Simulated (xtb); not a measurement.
**CH₃Cl₂Si: geometry relaxation (part 1 of 2)**

CH₃Cl₂Si, multiplicity 2, computed with GFN2-xTB (xtb 6.7.1).

The geometry comes from this level: GFN2-xTB.

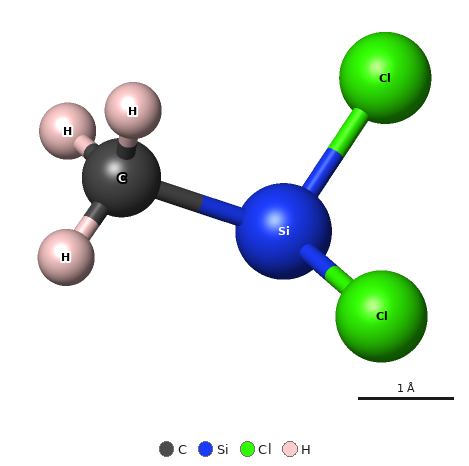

Figure 1. The starting structure (ball-and-stick view, seen at a tilt). Bond lengths as drawn: Cl–Si 2.04 Å, C–H 1.09 Å and C–Si 1.90 Å.

**Input (coord)**
```
$coord
     -0.336163380310      1.635557960864     -0.248801341568  c
     -0.550174863924     -1.750831254466      0.952629836685  si
      2.693521131735     -2.674586075967      2.820567419094  cl
     -0.964402830442     -4.165428810206     -2.024482494573  cl
     -2.032041399071      2.172277974780     -1.269858161226  h
     -0.075513455940      2.957081234337      1.297580443474  h
      1.264774797951      1.825910073397     -1.527635701886  h
$end
```

**File detailed.inp**
```
$chrg 0
$spin 1
$end
```

Launch command:
```bash
xtb coord --opt vtight --input detailed.inp > run.log 2> xtb.err
```

**What the program printed**
```
* xtb version 6.7.1
   ID    Z sym.   atoms
    1    6 c      1
    2   14 si     2
    3   17 cl     3, 4
    4    1 h      5-7

           -------------------------------------------------
          |                Calculation Setup                |
           -------------------------------------------------

          program call               : xtb coord --opt vtight --input detailed.inp
          coordinate file            : coord
          omp threads                :                     1

           -------------------------------------------------
          |                 G F N 2 - x T B                 |
           -------------------------------------------------

      * Hamiltonian:
        H0-scaling (s, p, d)           1.850000    2.230000    2.230000
        zeta-weighting                 0.500000
      * Dispersion:
        s8                             2.700000
        a1                             0.520000
        a2                             5.000000
        s9                             5.000000
      * Repulsion:
        kExp                           1.500000    1.000000
        rExp                           1.000000
      * Coulomb:
        alpha                          2.000000
        third order                    shell-resolved
        anisotropic                    true
        a3                             3.000000
        a5                             4.000000
        cn-shift                       1.200000
        cn-exp                         4.000000
        max-rad                        5.000000

          ...................................................
          :                      SETUP                      :
          :.................................................:
          :  # basis functions                  37          :
          :  # atomic orbitals                  34          :
          :  # shells                           14          :
          :  # electrons                        25          :
          :  max. iterations                   250          :
          :  Hamiltonian                  GFN2-xTB          :
          :  restarted?                      false          :
          :  GBSA solvation                  false          :
          :  PC potential                    false          :
          :  electronic temp.          300.0000000     K    :
          :  accuracy                    1.0000000          :
          :  -> integral cutoff          0.2500000E+02      :
          :  -> integral neglect         0.1000000E-07      :
          :  -> SCF convergence          0.1000000E-05 Eh   :
          :  -> wf. convergence          0.1000000E-03 e    :
          :  Broyden damping             0.4000000          :
          :  net charge                          0          :
          :  unpaired electrons                  1          :
          ...................................................

 iter      E             dE          RMSdq      gap      omega  full diag
   1    -14.5695501 -0.145696E+02  0.496E+00    3.63       0.0  T
   2    -14.5962052 -0.266552E-01  0.208E+00    3.69       1.0  T
   3    -14.5970961 -0.890816E-03  0.138E+00    3.78       1.0  T
   4    -14.5988501 -0.175408E-02  0.429E-01    3.80       1.0  T
   5    -14.5994817 -0.631542E-03  0.293E-01    3.81       1.0  T
   6    -14.5995364 -0.546744E-04  0.106E-01    3.81       1.0  T
   7    -14.5995390 -0.265477E-05  0.948E-02    3.81       1.0  T
   8    -14.5995647 -0.257061E-04  0.537E-02    3.81       1.0  T
   9    -14.5995702 -0.553034E-05  0.333E-02    3.81       1.1  T
  10    -14.5995687  0.157372E-05  0.362E-02    3.81       1.0  T
  11    -14.5995732 -0.457027E-05  0.572E-03    3.81       6.6  T
  12    -14.5995734 -0.108957E-06  0.146E-03    3.81      25.9  T
  13    -14.5995734 -0.736865E-08  0.360E-04    3.81     105.0  T
  14    -14.5995734 -0.244661E-09  0.104E-04    3.81     364.6  T

   *** convergence criteria satisfied after 14 iterations ***

         #    Occupation            Energy/Eh            Energy/eV
      -------------------------------------------------------------
         1        2.0000           -1.0655981             -28.9964
       ...           ...                  ...                  ...
         7        2.0000           -0.4670628             -12.7094
         8        2.0000           -0.4605776             -12.5330
         9        2.0000           -0.4498147             -12.2401
        10        2.0000           -0.4397625             -11.9665
        11        2.0000           -0.4328537             -11.7785
        12        2.0000           -0.4300968             -11.7035
        13        1.0000           -0.3216161              -8.7516 (HOMO)
        14                         -0.1815079              -4.9391 (LUMO)
        15                         -0.1759292              -4.7873
        16                         -0.1261500              -3.4327
        17                         -0.0321957              -0.8761
        18                         -0.0282542              -0.7688
       ...                                ...                  ...
        34                          0.7242654              19.7083
      -------------------------------------------------------------
                  HL-Gap            0.1401082 Eh            3.8125 eV
             Fermi-level           -0.3137093 Eh           -8.5365 eV

 SCC (total)                   0 d,  0 h,  0 min,  0.096 sec
 SCC setup                      ...        0 min,  0.000 sec (  0.211%)
 Dispersion                     ...        0 min,  0.000 sec (  0.088%)
 classical contributions        ...        0 min,  0.000 sec (  0.031%)
 integral evaluation            ...        0 min,  0.009 sec (  9.647%)
 iterations                     ...        0 min,  0.070 sec ( 72.852%)
 molecular gradient             ...        0 min,  0.015 sec ( 15.620%)
 printout                       ...        0 min,  0.001 sec (  1.514%)

         :::::::::::::::::::::::::::::::::::::::::::::::::::::
         ::                     SUMMARY                     ::
         :::::::::::::::::::::::::::::::::::::::::::::::::::::
         :: total energy             -14.524474499415 Eh    ::
         :: gradient norm              0.000572860570 Eh/a0 ::
         :: HOMO-LUMO gap              3.812539187380 eV    ::
         ::.................................................::
         :: SCC energy               -14.599570588296 Eh    ::
         :: -> isotropic ES            0.020012721836 Eh    ::
         :: -> anisotropic ES         -0.001878780979 Eh    ::
         :: -> anisotropic XC          0.002171713294 Eh    ::
         :: -> dispersion             -0.005190364050 Eh    ::
         :: repulsion energy           0.075096088881 Eh    ::
         :: add. restraining           0.000000000000 Eh    ::
         :: total charge               0.000000000000 e     ::
         :::::::::::::::::::::::::::::::::::::::::::::::::::::

      -----------------------------------------------------------
     |                   =====================                   |
     |                        A N C O P T                        |
     |                   =====================                   |
     |               Approximate Normal Coordinate               |
     |                Rational Function Optimizer                |
      -----------------------------------------------------------
      -----------------------------------------------------------
     |                   =====================                   |
     |                        A N C O P T                        |
     |                   =====================                   |
     |               Approximate Normal Coordinate               |
     |                Rational Function Optimizer                |
      -----------------------------------------------------------

          ...................................................
          :                      SETUP                      :
          :.................................................:
          :   optimization level         verytight          :
          :   max. optcycles                   200          :
          :   ANC micro-cycles                  20          :
          :   degrees of freedom                15          :
          :.................................................:
          :   RF solver                   davidson          :
          :   write xtbopt.log                true          :
          :   linear?                        false          :
          :   energy convergence         0.1000000E-06 Eh   :
          :   grad. convergence          0.2000000E-03 Eh/α :
          :   maxmium RF displ.          1.0000000          :
          :   Hlow (freq-cutoff)         0.1000000E-01      :
          :   Hmax (freq-cutoff)         5.0000000          :
          :   S6 in model hess.         20.0000000          :
          ...................................................

generating ANC from exact Hessian ...
Using Lindh-Hessian (1995)
 Shifting diagonal of input Hessian by    7.1068618182567721E-003
 Lowest  eigenvalues of input Hessian
    0.000000    0.000000    0.000000    0.000000    0.000000    0.000000
    0.010000    0.011464    0.012747    0.012858    0.045129    0.046701
    0.106742    0.126731    0.127903    0.248033    0.385658    0.396370
 Highest eigenvalues
    0.248033    0.385658    0.396370    0.898287    1.078327    1.088500

........................................................................
.............................. CYCLE    1 ..............................
........................................................................

 iter      E             dE          RMSdq      gap      omega  full diag
   1    -14.5995734 -0.145996E+02  0.711E-05    3.81       0.0  T
   2    -14.5995734 -0.102993E-10  0.391E-05    3.81     967.9  T
   3    -14.5995734 -0.474820E-11  0.220E-05    3.81    1719.0  T
     SCC iter.                  ...        0 min,  0.003 sec
     gradient                   ...        0 min,  0.004 sec
 * total energy  :   -14.5244745 Eh     change       -0.2672529E-10 Eh
   gradient norm :     0.0005730 Eh/α   predicted     0.0000000E+00 (-100.00%)
   displ. norm   :     0.0036840 α      lambda       -0.5374719E-06
   maximum displ.:     0.0019285 α      in ANC's #2, #4, #3, ...

........................................................................
.............................. CYCLE    2 ..............................
........................................................................

 iter      E             dE          RMSdq      gap      omega  full diag
   1    -14.5996398 -0.145996E+02  0.704E-03    3.81       0.0  T
   2    -14.5996398 -0.447740E-08  0.459E-03    3.81       8.2  T
   3    -14.5996398 -0.113226E-08  0.150E-03    3.81      25.2  T
   4    -14.5996398 -0.215712E-08  0.925E-04    3.81      40.9  T
   5    -14.5996398 -0.813069E-09  0.308E-04    3.81     122.6  T
     SCC iter.                  ...        0 min,  0.004 sec
     gradient                   ...        0 min,  0.004 sec
 * total energy  :   -14.5244748 Eh     change       -0.2948292E-06 Eh
   gradient norm :     0.0001336 Eh/α   predicted    -0.2683141E-06 (  -8.99%)
   displ. norm   :     0.0057738 α      lambda       -0.3208773E-06
   maximum displ.:     0.0039643 α      in ANC's #3, #2, #4, ...

........................................................................
.............................. CYCLE    3 ..............................
........................................................................

 iter      E             dE          RMSdq      gap      omega  full diag
   1    -14.5996637 -0.145997E+02  0.112E-02    3.81       0.0  T
   2    -14.5996637 -0.301792E-07  0.685E-03    3.81       5.5  T
   3    -14.5996637  0.178647E-07  0.404E-03    3.81       9.4  T
   4    -14.5996638 -0.362622E-07  0.118E-03    3.81      32.1  T
   5    -14.5996638 -0.918549E-09  0.892E-04    3.81      42.4  T
   6    -14.5996638 -0.127689E-08  0.360E-04    3.81     104.8  T
     SCC iter.                  ...        0 min,  0.004 sec
     gradient                   ...        0 min,  0.004 sec
 * total energy  :   -14.5244746 Eh     change        0.2056723E-06 Eh
   gradient norm :     0.0003128 Eh/α   predicted    -0.1594432E-06 (-177.52%)
   displ. norm   :     0.0035497 α      lambda       -0.4159642E-06
   maximum displ.:     0.0024146 α      in ANC's #2, #3, #6, ...

........................................................................
.............................. CYCLE    4 ..............................
........................................................................

 iter      E             dE          RMSdq      gap      omega  full diag
   1    -14.5996233 -0.145996E+02  0.735E-03    3.81       0.0  T
   2    -14.5996233 -0.151259E-07  0.446E-03    3.81       8.5  T
   3    -14.5996233  0.711610E-08  0.280E-03    3.81      13.5  T
   4    -14.5996233 -0.157077E-07  0.772E-04    3.81      49.0  T
   5    -14.5996233 -0.395289E-09  0.580E-04    3.81      65.2  T
     SCC iter.                  ...        0 min,  0.003 sec
     gradient                   ...        0 min,  0.004 sec
 * total energy  :   -14.5244749 Eh     change       -0.3108358E-06 Eh
   gradient norm :     0.0000215 Eh/α   predicted    -0.2080147E-06 ( -33.08%)
   displ. norm   :     0.0012381 α      lambda       -0.9669652E-08
   maximum displ.:     0.0010145 α      in ANC's #1, #2, #3, ...

........................................................................
.............................. CYCLE    5 ..............................
........................................................................
```

The xtb run behind this (7 atoms in its input) took 0.3 s (wall time) on one thread of Intel Xeon at 2.5 GHz (Skylake/Cascade Lake). The host was shared, so the time is rough.
